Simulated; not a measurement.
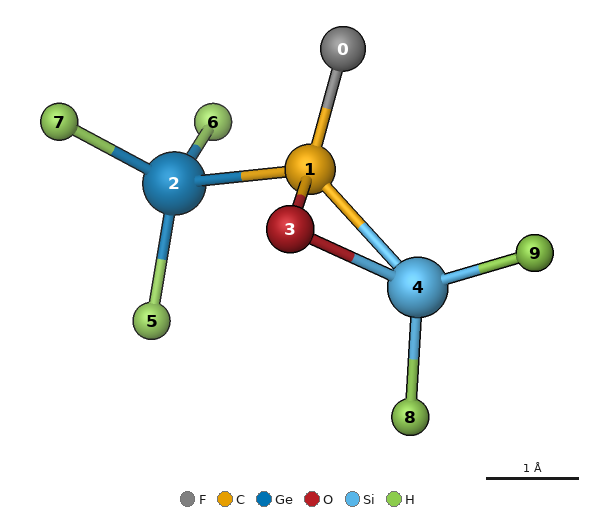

The picture shows the input geometry. Atoms are numbered from 0, in the order of the input.

The calculation was set up as follows.

```yaml
crystal:
  periodic: [false, false, false]
  atoms:
    - {symbol: F, position_ang: [0.011495, -0.691384, -1.835174]}
    - {symbol: C, position_ang: [-0.090981, -0.103395, -0.597957]}
    - {symbol: Ge, position_ang: [0.211091, -1.417631, 0.839307]}
    - {symbol: O, position_ang: [-1.298543, 0.649486, -0.488957]}
    - {symbol: Si, position_ang: [-0.005993, 1.720717, -0.514768]}
    - {symbol: H, position_ang: [0.191732, -0.649381, 2.168846]}
    - {symbol: H, position_ang: [1.582285, -2.072935, 0.628141]}
    - {symbol: H, position_ang: [-0.903325, -2.473052, 0.811960]}
    - {symbol: H, position_ang: [0.238968, 2.466575, 0.737668]}
    - {symbol: H, position_ang: [0.146471, 2.519799, -1.746169]}
basis:
  gaussian: {orbitals: def2-SVP}
hamiltonian: {xc: {name: revPBE}}
md: {timestep: 1 fs, n_steps: 30, ensemble: nve, temperature: 700, initial_velocities: maxwell_boltzmann, seed: 728}
```

It was started with:

```sh
dft run in.yaml --threads 4 --pin off --events-out ev --progress --plain --max-ram 10444MiB
```

Result (its end):

```
mean field -70254.58101702 eV, -2581.8082321101 hartree, gradient 2.3e-5 eV, S^2 0.000000; 1 other end points of the search recorded, 0 dependent functions left out
the calculation of the forces begins
reference -70254.58106334 eV, -2581.8082338124 hartree; 37, 37 occupied and 80, 80 virtual orbitals, 1286 factors
md step    30: t =    30.00 fs  T =   379.3 K  F+E_penalty+E_count = -70254.58101702 eV  E_kin = 0.392197 eV  conserved = -70254.18881966 eV  (28 SCF iters)
Total energy: -70254.58106334 eV, -2581.8082338124 hartree
Atom 0 at     0.022570    -0.616100    -1.820501 Å, force    -0.526161    -0.119244     0.820617 eV/Å
Atom 1 at    -0.346288    -0.071472    -0.508464 Å, force     1.757082    -0.551971    -0.574052 eV/Å
Atom 2 at     0.239394    -1.475445     0.870413 Å, force    -0.879222    -0.034012    -0.426068 eV/Å
Atom 3 at    -1.427671     0.748203    -0.581860 Å, force    -0.278468     0.279111     0.064096 eV/Å
Atom 4 at     0.071414     1.754035    -0.576664 Å, force    -0.443465    -0.321202     0.279133 eV/Å
Atom 5 at     0.093638    -0.887444     2.328048 Å, force    -0.458429    -0.326433    -0.302404 eV/Å
Atom 6 at     1.749236    -1.540603     0.755579 Å, force     0.658765    -0.091532    -0.328303 eV/Å
Atom 7 at    -0.361675    -2.922086     0.452937 Å, force     0.181538     0.866794     0.540734 eV/Å
Atom 8 at     0.086205     2.682092     0.582647 Å, force    -0.029156     0.114440     0.133162 eV/Å
Atom 9 at     0.375597     2.330271    -1.903908 Å, force     0.017515     0.184049    -0.206916 eV/Å
Dipole moment:     0.262675     0.237087     0.297785 e Å
```

Self-consistency was reached.

The calculation behind this (10 atoms in its input) took 41 s of wall time on 4 threads of Arm Neoverse V1. The host was shared with other jobs. The program was a development build.
